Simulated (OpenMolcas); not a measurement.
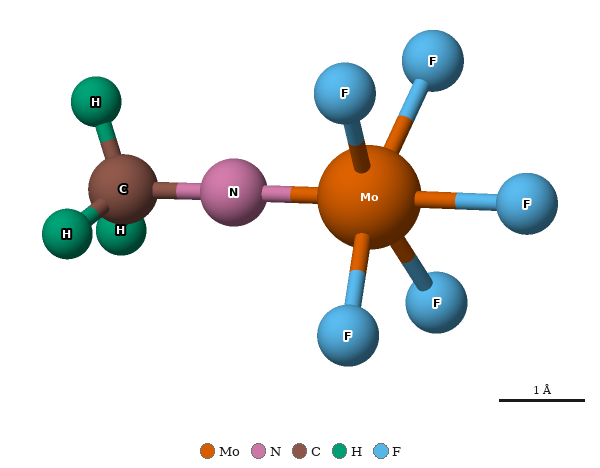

Figure 1. The input geometry (ball-and-stick view, seen at a tilt). Sticks mark near contacts. Bond lengths as drawn: C–H 1.09 Å, C–N 1.41 Å, F–Mo 2.01 to 2.07 Å and Mo–N 1.72 Å.

## CH3F5MoN (charge −2): single-point calculation (part 1 of 2)

The run: single-point calculation of CH3F5MoN, charge −2, multiplicity 2. Method and program: NEVPT2/ANO-R1, sfX2C (OpenMolcas 26.06).

The geometry comes from this level: GFN2-xTB.

### Input
```
&GATEWAY
Coord
geom.xyz
Basis
ANO-R1
Group
NoSym
RICD
&SEWARD
&RASSCF
FileOrb
$CurrDir/step2.RasOrb
Spin
2
Nactel
7 0 0
Inactive
49
Ras2
8
OrbListing
Nothing
&CASPT2
SC-NEVPT2
```

### File geom.xyz
```
11

Mo     0.007640     0.004580    -1.113180
N     -0.001480     0.005970     0.611680
C     -0.012030    -0.003160     2.017190
H     -1.036990     0.144160     2.371880
H      0.364830    -0.965840     2.375340
H      0.625640     0.803700     2.390500
F      0.014350    -0.005370    -3.120140
F      2.058290     0.017360    -1.377200
F     -2.042180    -0.005360    -1.389770
F      0.001400     2.052420    -1.391010
F      0.020530    -2.048460    -1.375290
```

Hardware: 1 thread of Arm Neoverse V2, 24 GiB of memory available, shared host.

Launch command:
```bash
export MOLCAS_MEM=1860
pymolcas step10.inp > step10.log
```

### The program's output
```
--- Start Module: gateway ---

                                              &GATEWAY

                       available to each process: 1.9 GB of memory, 1 thread

++    Symmetry information:
      ---------------------

                    Character Table for C1

                             E
                    a        1  x, y, xy, Rz, z, xz, Ry, yz, Rx, I
--

++    Basis set information:
      ----------------------

      Basis set label: MO.ANO-R...6S4P3D1F.

      Electronic valence basis set:
      ------------------
      Associated Effective Charge  42.000000 au
      Associated Actual Charge     42.000000 au
      Nuclear Model: Finite nucleus - Gaussian distribution
        Gaussian exponent, Xi/bohr**(-2):  2.14585E+08

      Shell  nPrim  nBasis  Cartesian Spherical Contaminant
         s      23       6        X
         p      16       4        X
         d      12       3                 X
         f       6       1                 X

      Basis set label: N.ANO-R...3S2P1D.

      Electronic valence basis set:
      ------------------
      Associated Effective Charge   7.000000 au
      Associated Actual Charge      7.000000 au
      Nuclear Model: Finite nucleus - Gaussian distribution
        Gaussian exponent, Xi/bohr**(-2):  6.28656E+08

      Shell  nPrim  nBasis  Cartesian Spherical Contaminant
         s      13       3        X
         p       8       2        X
         d       4       1                 X

      Basis set label: C.ANO-R...3S2P1D.

      Electronic valence basis set:
      ------------------
      Associated Effective Charge   6.000000 au
      Associated Actual Charge      6.000000 au
      Nuclear Model: Finite nucleus - Gaussian distribution
        Gaussian exponent, Xi/bohr**(-2):  6.80775E+08

      Shell  nPrim  nBasis  Cartesian Spherical Contaminant
         s      12       3        X
         p       7       2        X
         d       3       1                 X

      Basis set label: H.ANO-R...2S1P.

      Electronic valence basis set:
      ------------------
      Associated Effective Charge   1.000000 au
      Associated Actual Charge      1.000000 au
      Nuclear Model: Finite nucleus - Gaussian distribution
        Gaussian exponent, Xi/bohr**(-2):  2.12482E+09

      Shell  nPrim  nBasis  Cartesian Spherical Contaminant
         s       7       2        X
         p       4       1        X

      Basis set label: F.ANO-R...3S2P1D.

      Electronic valence basis set:
      ------------------
      Associated Effective Charge   9.000000 au
      Associated Actual Charge      9.000000 au
      Nuclear Model: Finite nucleus - Gaussian distribution
        Gaussian exponent, Xi/bohr**(-2):  5.35469E+08

      Shell  nPrim  nBasis  Cartesian Spherical Contaminant
         s      13       3        X
         p       8       2        X
         d       4       1                 X
--

++    Molecular structure info:
      -------------------------

                    ************************************************
                    **** Cartesian Coordinates / bohr, angstrom ****
                    ************************************************

     Center  Label                x              y              z                     x              y              z
        1      MO1              0.014438       0.008655      -2.103605              0.007640       0.004580      -1.113180
        2      N2              -0.002797       0.011282       1.155908             -0.001480       0.005970       0.611680
        3      C3              -0.022733      -0.005972       3.811937             -0.012030      -0.003160       2.017190
        4      H4              -1.959627       0.272423       4.482204             -1.036990       0.144160       2.371880
        5      H5               0.689429      -1.825173       4.488742              0.364830      -0.965840       2.375340
        6      H6               1.182288       1.518773       4.517390              0.625640       0.803700       2.390500
        7      F7               0.027118      -0.010148      -5.896210              0.014350      -0.005370      -3.120140
        8      F8               3.889604       0.032806      -2.602531              2.058290       0.017360      -1.377200
        9      F9              -3.859161      -0.010129      -2.626285             -2.042180      -0.005360      -1.389770
       10      F10              0.002646       3.878512      -2.628628              0.001400       2.052420      -1.391010
       11      F11              0.038796      -3.871028      -2.598921              0.020530      -2.048460      -1.375290

                    ***************************************
                    *    InterNuclear Distances / bohr    *
                    ***************************************

               1 MO1           2 N2            3 C3            4 H4            5 H5            6 H6
    1 MO1      0.000000
    2 N2       3.259560        0.000000
    3 C3       5.915677        2.656160        0.000000
    4 H4       6.880362        3.868026        2.068410        0.000000
    5 H5       6.875870        3.867755        2.067543        3.378972        0.000000
    6 H6       6.890712        3.869951        2.067508        3.380275        3.380193        0.000000
    7 F7       3.792673        7.052214        9.708276       10.570642       10.563153       10.588441
    8 F8       3.907228        5.410833        7.513540        9.190451        7.998710        7.760859
    9 F9       3.908748        5.401572        7.494591        7.363333        8.637573        8.876139
   10 F10      3.905327        5.410934        7.521351        8.210866        9.146619        7.617447
   11 F11      3.911250        5.401185        7.486091        8.444182        7.405661        8.999968

               7 F7            8 F8            9 F9           10 F10          11 F11
    7 F7       0.000000
    8 F8       5.076315        0.000000
    9 F9       5.078934        7.748921        0.000000
   10 F10      5.079308        5.467960        5.480427        0.000000
   11 F11      5.077268        5.483490        5.486471        7.749681        0.000000

                    *******************************************
                    *    InterNuclear Distances / angstrom    *
                    *******************************************

               1 MO1           2 N2            3 C3            4 H4            5 H5            6 H6
    1 MO1      0.000000
    2 N2       1.724885        0.000000
    3 C3       3.130441        1.405579        0.000000
    4 H4       3.640931        2.046871        1.094555        0.000000
    5 H5       3.638553        2.046728        1.094097        1.788075        0.000000
    6 H6       3.646408        2.047890        1.094078        1.788764        1.788721        0.000000
    7 F7       2.006996        3.731871        5.137398        5.593743        5.589780        5.603162
    8 F8       2.067616        2.863289        3.975994        4.863377        4.232735        4.106870
    9 F9       2.068420        2.858389        3.965967        3.896508        4.570807        4.697050
   10 F10      2.066610        2.863343        3.980128        4.345003        4.840183        4.030979
   11 F11      2.069744        2.858184        3.961469        4.468469        3.918907        4.762578

               7 F7            8 F8            9 F9           10 F10          11 F11
    7 F7       0.000000
    8 F8       2.686270        0.000000
    9 F9       2.687656        4.100552        0.000000
   10 F10      2.687854        2.893520        2.900117        0.000000
   11 F11      2.686774        2.901738        2.903315        4.100955        0.000000

                    **************************************
                    *    Valence Bond Angles / degree    *
                    **************************************
                          Atom centers                 Phi
                      2 N2       3 C3       4 H4       109.28
                      2 N2       3 C3       5 H5       109.30
                      2 N2       3 C3       6 H6       109.39
                      4 H4       3 C3       5 H5       109.57
                      4 H4       3 C3       6 H6       109.63
                      5 H5       3 C3       6 H6       109.66
--

            Nuclear Potential Energy            917.85874195 au

--- Stop Module: gateway /rc=_RC_ALL_IS_WELL_ ---
--- Module gateway spent 4 seconds ---

--- Start Module: seward ---

                                              &SEWARD

                       available to each process: 1.9 GB of memory, 1 thread

               SEWARD will generate:
                  Multipole Moment integrals up to order  2
                  Kinetic Energy integrals
                  Nuclear Attraction integrals (finite nuclei - Gaussian type)
                  One-Electron Hamiltonian integrals
                  Velocity integrals
                  Relativistic X2C integrals
                  Orbital angular momentum around (  0.0130   0.0058  -1.9876 )
                  Velocity quadrupole around (  0.0130   0.0058  -1.9876 )
                  Atomic mean-field integrals
                  RI decomposed two-electron repulsion integrals stored Cholesky style
                   - acCD auxiliary basis
                   - CD Threshold:   1.00E-04

                   Integrals are discarded if absolute value <: 1.00E-14
                   Integral cutoff threshold is set to       <: 1.00E-16

            Nuclear Potential Energy            917.85874195 au

      Basis set specifications :
      Symmetry species         a
      Basis functions          153

--- Stop Module: seward /rc=_RC_ALL_IS_WELL_ ---
--- Module seward spent 11 seconds ---

--- Start Module: rasscf ---

                                              &RASSCF

                       available to each process: 1.9 GB of memory, 1 thread

      Header of the ONEINT file:
      --------------------------

      OrdInt status: non-squared

      Cartesian coordinates in angstrom:
      -----------------------------------------------------
      No.  Label        X            Y            Z
      -----------------------------------------------------
       1   MO1        0.00764000   0.00458000  -1.11318000
       2   N2        -0.00148000   0.00597000   0.61168000
       3   C3        -0.01203000  -0.00316000   2.01719000
       4   H4        -1.03699000   0.14416000   2.37188000
       5   H5         0.36483000  -0.96584000   2.37534000
       6   H6         0.62564000   0.80370000   2.39050000
       7   F7         0.01435000  -0.00537000  -3.12014000
       8   F8         2.05829000   0.01736000  -1.37720000
       9   F9        -2.04218000  -0.00536000  -1.38977000
      10   F10        0.00140000   2.05242000  -1.39101000
      11   F11        0.02053000  -2.04846000  -1.37529000
      -----------------------------------------------------
      Nuclear repulsion energy =  917.85874195

++    Wave function specifications:
      -----------------------------

      Number of closed shell electrons          98
      Number of electrons in active shells       7
      Max number of holes in RAS1 space          0
      Max nr of electrons in RAS3 space          0
      Number of inactive orbitals               49
      Number of active orbitals                  8
      Number of secondary orbitals              96
      Spin quantum number                      0.5
      State symmetry                             1
--

++    Orbital specifications:
      -----------------------

      Symmetry species                           1
                                                 a
      Frozen orbitals                            0
      Inactive orbitals                         49
      Active orbitals                            8
      RAS1 orbitals                              0
      RAS2 orbitals                              8
      RAS3 orbitals                              0
      Secondary orbitals                        96
      Deleted orbitals                           0
      Number of basis functions                153
--

++    CI expansion specifications:
      ----------------------------

      Number of CSFs                          2352
      Number of determinants                  3920
      Number of root(s) required                 1
      Root chosen for geometry opt.              1
      CI root used                               1

      highest root included in the CI            1
      max. size of the explicit Hamiltonian    200
--

++    Optimization specifications:
      ----------------------------

      RASSCF algorithm: LK RI/DF
      Maximum number of macro iterations       200
      Maximum number of SX iterations          100
      Threshold for RASSCF energy            1.000E-08
      Threshold for max MO rotation          1.000E-01
      Threshold for max BLB element          1.000E-04
      Level shift parameter                  5.000E-01
      Make Quasi-Newton update
--

      The MO-coefficients are taken from the file:
      step2.RasOrb
      Title: RASSCF average (pseudo-natural) orbitals

      Total molecular charge   -2.00

      ************************************************************************************************************************
      *                                            Wave function control section                                             *
      ************************************************************************************************************************

                                         RASSCF iterations: Energy and convergence statistics
                                         ----------------------------------------------------
```

The OpenMolcas run behind this (11 atoms in its input) took 71 s of wall time on one thread of Arm Neoverse V2. The machine was shared with other jobs.
